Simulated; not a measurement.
Input of the run:

```
crystal:
  lattice:
    - [0.0, 2.743926, 2.743926]
    - [2.743926, 0.0, 2.743926]
    - [2.743926, 2.743926, 0.0]
  atoms:
    - { symbol: Ga, position: [0.0, 0.0, 0.0] }
    - { symbol: Nb, position: [0.25, 0.25, 0.25] }
  symmetry: { tolerance: 0.0003 }
kpoints:
  mp_grid: { grid: [8, 8, 8], shift: [0, 0, 0] }
  band_path:
    path:
      - [0.0, 0.0, 0.0]
      - [-0.5, -0.5, 0.0]
      - [-0.375, -0.375, 0.25]
      - [-0.375, 0.0, 0.375]
      - [0.0, 0.0, 0.0]
      - [0.0, 0.0, 0.5]
      - [-0.5, -0.25, 0.25]
      - [-0.5, -0.5, 0.0]
    npoints: 8
magnetization:
  spin_polarized: false
scf:
  occupations: { method: methfessel_paxton, width: 0.1921 }
  lower_state_search: "off"
  max_iter: 200
hamiltonian:
  pseudopotentials: { kind: paw }
  xc: r2scan
basis:
  ecutwfc: 500
  fft_grid_basis: typed
output:
  forces: true
  stress: true
  eigenvalues: true
  bader: true
  populations: true
  elf: true
  write_potential: true
  volumetric_format: npy
  dos:
    e_range: [-12, 8]
    de: 0.05
    projected: { site_lists: { Ga: [Ga], Nb: [Nb] } }
checkpoint:
  read: saved_state
```

What will the band structure look like? The path is Γ–X–U–K–Γ–L–W–X.

A metal: 2 bands cross the Fermi level along this path. The last band that the electron count would fill rises to 0.43 eV above the Fermi level at X, leaving holes there, and the next band dips to 0.36 eV below it between Γ and X, holding electrons: an overlap of 0.79 eV. Bands cross the Fermi level on Γ–X, X–U and W–X, and not on U–K, K–Γ, Γ–L and L–W. At K the nearest levels lie 0.31 eV below and 0.23 eV above the Fermi level.

The structure was built from a prototype or by substitution, so it need not be a known phase. The cell is at 18 GPa in this functional.

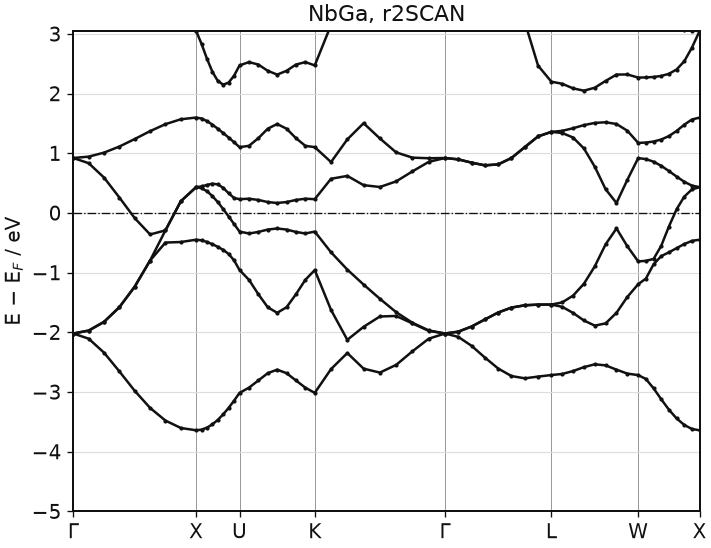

Band structure. Energies are counted from the Fermi level. The path runs straight from each named point to the next.

Source: calculation with the program.

The run behind this (2 atoms in its input) took 39 s of wall time on one thread (processor not recorded). The program was a development build.
